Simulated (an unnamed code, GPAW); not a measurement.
# A 6-layer slab of Sr(110): converging a work function, part 2 of 3

How do cutoff, mesh, smearing and the dipole layer change the work function of a 6-layer slab of Sr(110)?

GPAW 26.7.0 and the unnamed code; unnamed-code plane waves; slab in vacuum with a dipole correction, relaxation (the session's first sound run).

So far, upper work function (eV): step 2 (relaxation) 2.60.

### Step 3. Plane waves, PBE

With the geometry fixed, the planar mean of the potential gives the vacuum level on each side.

This step: GPAW, PAW setups; slab in vacuum (GPAW 26.7.0).

File run.py:

```python
import json
import numpy as np
from ase import Atoms
from gpaw import GPAW, PW

slab = Atoms(
    ['Sr', 'Sr', 'Sr', 'Sr', 'Sr', 'Sr'],
    positions=[
        [3.04000, 2.14960, 7.00000],
        [0.00000, 0.00000, 9.14960],
        [3.04000, 2.14960, 11.29921],
        [0.00000, -0.00000, 13.45391],
        [3.04000, 2.14960, 15.54069],
        [0.00000, -0.00000, 17.63227]],
    cell=[[6.08, 0.0, 0.0], [0.0, 4.29921, 0.0], [0.0, 0.0, 24.74802]],
    pbc=[True, True, False])

slab.calc = GPAW(mode=PW(400), xc='PBE', kpts={'size': (5, 7, 1), 'gamma': True},
                 occupations={'name': 'fermi-dirac', 'width': 0.1}, nbands='140%',
                 convergence={'density': 1e-05}, maxiter=200,
                 poissonsolver={'dipolelayer': 'xy'},
                 symmetry={'tolerance': 1e-3}, txt='slab.txt')
result = {}
energy = slab.get_potential_energy()
fermi = slab.calc.get_fermi_level()
v = slab.calc.get_electrostatic_potential().mean((0, 1)) - fermi
n = slab.calc.get_pseudo_density().mean((0, 1))
L = slab.cell[2, 2]
z = np.arange(len(v)) * L / len(v)
low, high = slab.positions[:, 2].min(), slab.positions[:, 2].max()
below, above = np.interp([low - 4.8, high + 4.8], z, v)
slopes = [np.interp(x, z, np.gradient(v, z)) for x in (low - 4.8, high + 4.8)]
eps = np.array([[slab.calc.get_eigenvalues(k, s) for k in range(len(slab.calc.get_ibz_k_points()))]
                for s in range(slab.calc.get_number_of_spins())]) - fermi
top, bottom = eps[eps < 0].max(), eps[eps > 0].min()
dipole = slab.get_dipole_moment()[2]
print(f'energy {energy:.4f} eV, Fermi level {fermi:.4f} eV, dipole {dipole:.5f} e A')
print(f'potential 4.8 A off the faces, from the Fermi level: lower {below:.4f} eV, upper {above:.4f} eV')
print(f'slope of the potential there: lower {slopes[0]:.5f}, upper {slopes[1]:.5f} eV/A')
print(f'nearest levels on the mesh: {top:.4f} and {bottom:.4f} eV')
print('magnetic moment', round(slab.get_magnetic_moment(), 3))
result.update(energy=energy, fermi=fermi, dipole=dipole, below=below, above=above, slopes=slopes, edges=[top, bottom],
              z=z.tolist(), v=v.tolist(), n=n.tolist(), positions=slab.positions.tolist(),
              forces=slab.get_forces(apply_constraint=False).tolist(), moments=slab.get_magnetic_moments().tolist())
json.dump(result, open('result.json', 'w'))
```

Launch:

```bash
> OMP_NUM_THREADS=1 OPENBLAS_NUM_THREADS=1 python run.py
```

The log of the run:

```text
energy -8.6909 eV, Fermi level 0.6337 eV, dipole -0.00046 e A
potential 4.8 A off the faces, from the Fermi level: lower 2.5952 eV, upper 2.5983 eV
slope of the potential there: lower -0.00693, upper 0.00694 eV/A
nearest levels on the mesh: -0.0579 and 0.0037 eV
magnetic moment 0.0
```

Hardware: 1 thread of Intel Xeon Platinum 8488C (Sapphire Rapids), shared host.

Numbers from this step:

| Item | Value |
| --- | --- |
| dipole along the normal | -4.62e-4 e·Å |
| levels nearest the Fermi level on the mesh | -0.05790, 0.003661 eV from the Fermi level |

The electrostatic potential energy of an electron (without an applied field's), less the Fermi level, planar mean oscillates, so the rows of the table below give means over windows of 2.11 Å about each position, cut where the curve ends. Its maxima inside the range that stand out by 2 % of the span (Å: eV): 8.1: -0.963, 10.2: -0.821, 12.4: -0.810, 14.5: -1.04, 16.6: -1.15. Its minima: 7.0: -7.09, 9.2: -6.76, 11.3: -6.81, 13.4: -6.81, 15.6: -6.79, 17.6: -7.11.

The electrostatic potential energy of an electron (without an applied field's), less the Fermi level, planar mean by z; means over each step:

```tsv
z (Å)	electrostatic potential energy of an electron (without an applied field's), less the Fermi level, planar mean (eV)
1.05	2.60
3.17	2.56
5.28	1.41
7.39	-3.58
9.50	-3.42
11.61	-3.45
13.72	-3.53
15.83	-3.56
17.94	-3.17
20.05	2.21
22.16	2.59
24.27	2.60
```

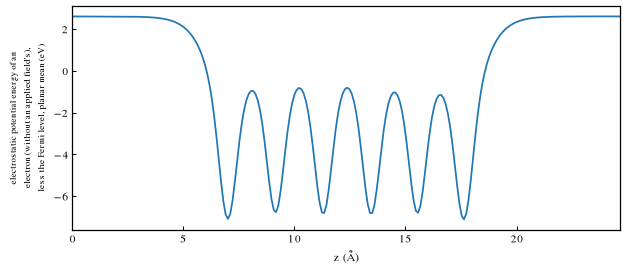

Electrostatic potential energy of an electron (without an applied field's), less the Fermi level, planar mean, plotted against z.

The pseudo valence density, planar mean oscillates, so the rows of the table below give means over windows of 2.06 Å about each position, cut where the curve ends. Its maxima inside the range that stand out by 2 % of the span (Å: e/Å³): 7.0: 0.303, 9.1: 0.306, 11.3: 0.308, 13.4: 0.308, 15.5: 0.308, 17.5: 0.295. Its minima: 8.0: 0.0755, 10.3: 0.0772, 12.4: 0.0746, 14.4: 0.0826, 16.5: 0.0851.

Table of pseudo valence density, planar mean by z; means over each step:

```tsv
z (Å)	pseudo valence density, planar mean (e/Å³)
1.03	1.5e-5
3.09	5.1e-4
5.15	0.0157
7.21	0.175
9.27	0.183
11.33	0.182
13.39	0.183
15.45	0.185
17.51	0.176
19.57	0.0130
21.63	4.4e-4
23.69	1.4e-5
```

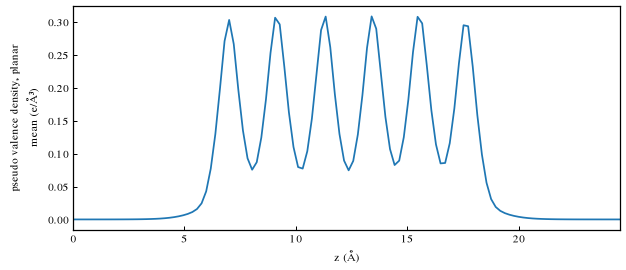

Pseudo valence density, planar mean, plotted against z.

Force by atom:

```tsv
atom	x (eV/Å)	y (eV/Å)	z (eV/Å)	size
Sr1	0.0000	0.0000	0.0625	0.0625
Sr2	0.0000	0.0000	0.0146	0.0146
Sr3	0.0000	0.0000	-0.0870	0.0870
Sr4	0.0000	0.0000	-0.0076	0.0076
Sr5	0.0000	0.0000	0.0042	0.0042
Sr6	0.0000	0.0000	0.0130	0.0130
```

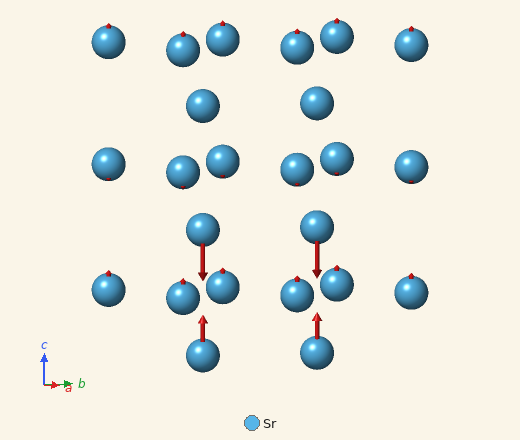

Force as arrows, the longest 0.0870 eV/Å. 1×2×1 cells are drawn. Some periodic images of atoms are drawn too.

The potential is flat to 0.007 eV/Å where it is read, so the vacuum is wide enough. The geometry is the other program's minimum; here the largest force on a free atom is 0.013 eV/Å.

### Step 4. Cutoff 200

The cutoff limits how sharply the smooth valence waves can vary, which tells mostly near the atoms.

run.py: that of step 3 with these lines changed.

```diff
@@ -17,3 +17,3 @@
 
-slab.calc = GPAW(mode=PW(400), xc='PBE', kpts={'size': (5, 7, 1), 'gamma': True},
+slab.calc = GPAW(mode=PW(200), xc='PBE', kpts={'size': (5, 7, 1), 'gamma': True},
                  occupations={'name': 'fermi-dirac', 'width': 0.1}, nbands='140%',
```

The log of the run:

```text
energy -7.0567 eV, Fermi level 0.6375 eV, dipole -0.00050 e A
potential 4.8 A off the faces, from the Fermi level: lower 2.5978 eV, upper 2.6008 eV
slope of the potential there: lower -0.00725, upper 0.00720 eV/A
nearest levels on the mesh: -0.0570 and 0.0053 eV
magnetic moment 0.0
```

The run finished. A setting was moved off its sound value on purpose, so it serves as a test and not as the result.

The fault put into the input: a cutoff under that of the base run: the energy of the cell lies 1.6 eV from the base value (ecut = 200).

The two runs compared:

```tsv
quantity	this run	sound run	difference
upper work function (eV)	2.6008	2.5983	0.00253
lower work function (eV)	2.5978	2.5952	0.00262
```

### Step 5. Cutoff 300

The cutoff limits how sharply the smooth valence waves can vary, which tells mostly near the atoms.

run.py: that of step 4 with these lines changed.

```diff
@@ -17,3 +17,3 @@
 
-slab.calc = GPAW(mode=PW(200), xc='PBE', kpts={'size': (5, 7, 1), 'gamma': True},
+slab.calc = GPAW(mode=PW(300), xc='PBE', kpts={'size': (5, 7, 1), 'gamma': True},
                  occupations={'name': 'fermi-dirac', 'width': 0.1}, nbands='140%',
```

The log of the run:

```text
energy -8.5159 eV, Fermi level 0.6337 eV, dipole -0.00041 e A
potential 4.8 A off the faces, from the Fermi level: lower 2.5954 eV, upper 2.5987 eV
slope of the potential there: lower -0.00694, upper 0.00700 eV/A
nearest levels on the mesh: -0.0579 and 0.0034 eV
magnetic moment 0.0
```

The run finished. A setting was moved off its sound value on purpose, so it serves as a test and not as the result.

The fault put into the input: a cutoff under that of the base run: the energy of the cell lies 0.18 eV from the base value (ecut = 300).

Side by side:

```tsv
quantity	this run	sound run	difference
upper work function (eV)	2.5987	2.5983	3.7e-4
lower work function (eV)	2.5954	2.5952	2.2e-4
```

### Step 6. Cutoff 700: ecut = 700

The cutoff limits how sharply the smooth valence waves can vary, which tells mostly near the atoms.

run.py: that of step 5 with these lines changed.

```diff
@@ -17,3 +17,3 @@
 
-slab.calc = GPAW(mode=PW(300), xc='PBE', kpts={'size': (5, 7, 1), 'gamma': True},
+slab.calc = GPAW(mode=PW(700), xc='PBE', kpts={'size': (5, 7, 1), 'gamma': True},
                  occupations={'name': 'fermi-dirac', 'width': 0.1}, nbands='140%',
```

The log of the run:

```text
energy -8.8041 eV, Fermi level 0.6339 eV, dipole -0.00051 e A
potential 4.8 A off the faces, from the Fermi level: lower 2.5952 eV, upper 2.5987 eV
slope of the potential there: lower -0.00689, upper 0.00689 eV/A
nearest levels on the mesh: -0.0580 and 0.0037 eV
magnetic moment 0.0
```

This step gave:

- dipole along the normal: -5.07e-4 e·Å
- levels nearest the Fermi level on the mesh: -0.05795, 0.003677 eV from the Fermi level
- upper work function: 2.599 eV

The electrostatic potential energy of an electron (without an applied field's), less the Fermi level, planar mean oscillates, so the rows of the table below give means over windows of 2.13 Å about each position, cut where the curve ends. Its maxima inside the range that stand out by 2 % of the span (Å: eV): 8.1: -0.952, 10.2: -0.822, 12.4: -0.811, 14.5: -1.04, 16.6: -1.14. Its minima: 7.0: -7.07, 9.1: -6.77, 11.3: -6.85, 13.5: -6.86, 15.5: -6.81, 17.6: -7.11.

Table of electrostatic potential energy of an electron (without an applied field's), less the Fermi level, planar mean by z; means over each step:

```tsv
z (Å)	electrostatic potential energy of an electron (without an applied field's), less the Fermi level, planar mean (eV)
1.06	2.60
3.19	2.56
5.32	1.30
7.46	-3.57
9.58	-3.39
11.71	-3.42
13.84	-3.53
15.97	-3.58
18.11	-2.84
20.23	2.31
22.36	2.60
24.50	2.60
```

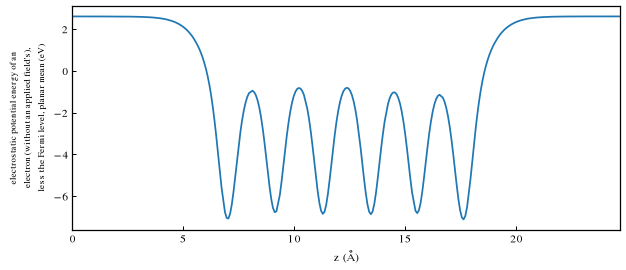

Electrostatic potential energy of an electron (without an applied field's), less the Fermi level, planar mean, plotted against z.

The pseudo valence density, planar mean oscillates, so the rows of the table below give means over windows of 2.17 Å about each position, cut where the curve ends. Its maxima inside the range that stand out by 2 % of the span (Å: e/Å³): 7.0: 0.302, 9.1: 0.311, 11.3: 0.310, 13.5: 0.311, 15.5: 0.308, 17.6: 0.304. Its minima: 8.0: 0.0755, 10.2: 0.0746, 12.4: 0.0746, 14.5: 0.0819, 16.6: 0.0823.

Table of pseudo valence density, planar mean by z; means over each step:

```tsv
z (Å)	pseudo valence density, planar mean (e/Å³)
1.08	1.7e-5
3.25	7.0e-4
5.42	0.0327
7.59	0.175
9.77	0.179
11.93	0.178
14.11	0.184
16.27	0.185
18.45	0.122
20.62	0.00234
22.79	6.3e-5
```

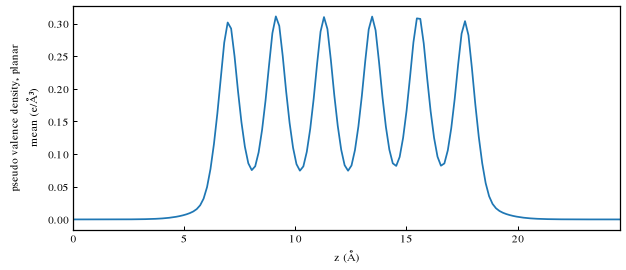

Pseudo valence density, planar mean, plotted against z.

Force by atom:

```tsv
atom	x (eV/Å)	y (eV/Å)	z (eV/Å)	size
Sr1	0.0000	0.0000	0.0620	0.0620
Sr2	0.0000	0.0000	0.0148	0.0148
Sr3	0.0000	0.0000	-0.0864	0.0864
Sr4	0.0000	0.0000	-0.0070	0.0070
Sr5	0.0000	0.0000	0.0046	0.0046
Sr6	0.0000	0.0000	0.0137	0.0137
```

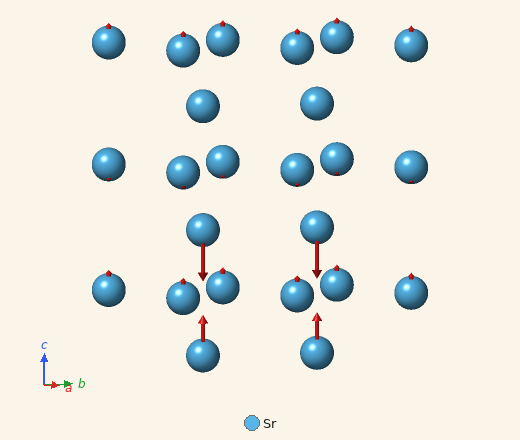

Force as arrows, the longest 0.0864 eV/Å. 1×2×1 cells are drawn. Some periodic images of atoms are drawn too.

The upper face's work function is 2.599 eV, against 2.598 eV in the first plane-wave PBE run at this geometry.

### Step 7. K mesh 2×2

The mesh in the plane samples the bands: a metal's Fermi level needs it dense, and band edges must lie on it.

run.py: that of step 6 with these lines changed.

```diff
@@ -17,3 +17,3 @@
 
-slab.calc = GPAW(mode=PW(700), xc='PBE', kpts={'size': (5, 7, 1), 'gamma': True},
+slab.calc = GPAW(mode=PW(400), xc='PBE', kpts={'size': (2, 2, 1), 'gamma': True},
                  occupations={'name': 'fermi-dirac', 'width': 0.1}, nbands='140%',
```

The log of the run:

```text
energy -8.6465 eV, Fermi level 0.6623 eV, dipole -0.00050 e A
potential 4.8 A off the faces, from the Fermi level: lower 2.5098 eV, upper 2.5131 eV
slope of the potential there: lower -0.00946, upper 0.00954 eV/A
nearest levels on the mesh: -0.1734 and 0.0421 eV
magnetic moment 0.0
```

The run finished with changed settings (kpts = [2, 2]); it serves as a test.

Side by side:

```tsv
quantity	this run	sound run	difference
upper work function (eV)	2.5131	2.5983	-0.0852
lower work function (eV)	2.5098	2.5952	-0.0854
```

The two runs differ clearly in the lower work function: 2.51 eV against 2.60 eV.

### Step 8. K mesh 3×4

The mesh in the plane samples the bands: a metal's Fermi level needs it dense, and band edges must lie on it.

run.py: that of step 7 with these lines changed.

```diff
@@ -17,3 +17,3 @@
 
-slab.calc = GPAW(mode=PW(400), xc='PBE', kpts={'size': (2, 2, 1), 'gamma': True},
+slab.calc = GPAW(mode=PW(400), xc='PBE', kpts={'size': (3, 4, 1), 'gamma': True},
                  occupations={'name': 'fermi-dirac', 'width': 0.1}, nbands='140%',
```

The log of the run:

```text
energy -8.7587 eV, Fermi level 0.6388 eV, dipole -0.00031 e A
potential 4.8 A off the faces, from the Fermi level: lower 2.5960 eV, upper 2.5981 eV
slope of the potential there: lower -0.00684, upper 0.00684 eV/A
nearest levels on the mesh: -0.0623 and 0.0079 eV
magnetic moment 0.0
```

The run finished with changed settings (kpts = [3, 4]); it serves as a test.

Side by side:

```tsv
quantity	this run	sound run	difference
upper work function (eV)	2.5981	2.5983	-2.3e-4
lower work function (eV)	2.5960	2.5952	8.4e-4
```

### Step 9. K mesh 8×10: kpts = [8, 10]

The mesh in the plane samples the bands: a metal's Fermi level needs it dense, and band edges must lie on it.

run.py: that of step 8 with these lines changed.

```diff
@@ -17,3 +17,3 @@
 
-slab.calc = GPAW(mode=PW(400), xc='PBE', kpts={'size': (3, 4, 1), 'gamma': True},
+slab.calc = GPAW(mode=PW(400), xc='PBE', kpts={'size': (8, 10, 1), 'gamma': True},
                  occupations={'name': 'fermi-dirac', 'width': 0.1}, nbands='140%',
```

The log of the run:

```text
energy -8.6779 eV, Fermi level 0.6362 eV, dipole -0.00046 e A
potential 4.8 A off the faces, from the Fermi level: lower 2.5930 eV, upper 2.5961 eV
slope of the potential there: lower -0.00696, upper 0.00697 eV/A
nearest levels on the mesh: -0.0003 and 0.0038 eV
magnetic moment 0.0
```

This step gave:

| Quantity | Value |
| --- | --- |
| dipole along the normal | -4.60e-4 e·Å |
| levels nearest the Fermi level on the mesh | -2.52e-4, 0.003763 eV from the Fermi level |
| upper work function | 2.596 eV |
| lower work function | 2.593 eV |

The upper face's work function is 2.596 eV, against 2.598 eV in the first plane-wave PBE run at this geometry.

### Step 10. Scheme Fermi-Dirac, smearing 0.3

Smearing changes the occupations near the Fermi level, and with them the level itself. Smearing helps the SCF of a metal converge, but it blurs occupations at band edges near the Fermi level.

run.py: that of step 9 with these lines changed.

```diff
@@ -17,4 +17,4 @@
 
-slab.calc = GPAW(mode=PW(400), xc='PBE', kpts={'size': (8, 10, 1), 'gamma': True},
-                 occupations={'name': 'fermi-dirac', 'width': 0.1}, nbands='140%',
+slab.calc = GPAW(mode=PW(400), xc='PBE', kpts={'size': (5, 7, 1), 'gamma': True},
+                 occupations={'name': 'fermi-dirac', 'width': 0.3}, nbands='140%',
                  convergence={'density': 1e-05}, maxiter=200,
```

The log of the run:

```text
energy -8.6938 eV, Fermi level 0.4880 eV, dipole -0.00049 e A
potential 4.8 A off the faces, from the Fermi level: lower 2.7862 eV, upper 2.7895 eV
slope of the potential there: lower -0.00890, upper 0.00888 eV/A
nearest levels on the mesh: -0.0026 and 0.0694 eV
magnetic moment 0.0
```

This step gave:

```
dipole along the normal                    : -4.86e-4 e·Å
levels nearest the Fermi level on the mesh : -0.002638, 0.06944 eV from the Fermi level
upper work function                        : 2.789 eV
lower work function                        : 2.786 eV
```

[end of part 2 of 3]

[Logs are printed without paths, hosts, clocks, repeated set-up lines and the standing remarks that a program may print on its own settings, such as how far it seeks lower states.]

[Hosts, paths, dates, database ids (printed as entryN), source tags and the programs' standing remarks are cut or masked in the printed files.]
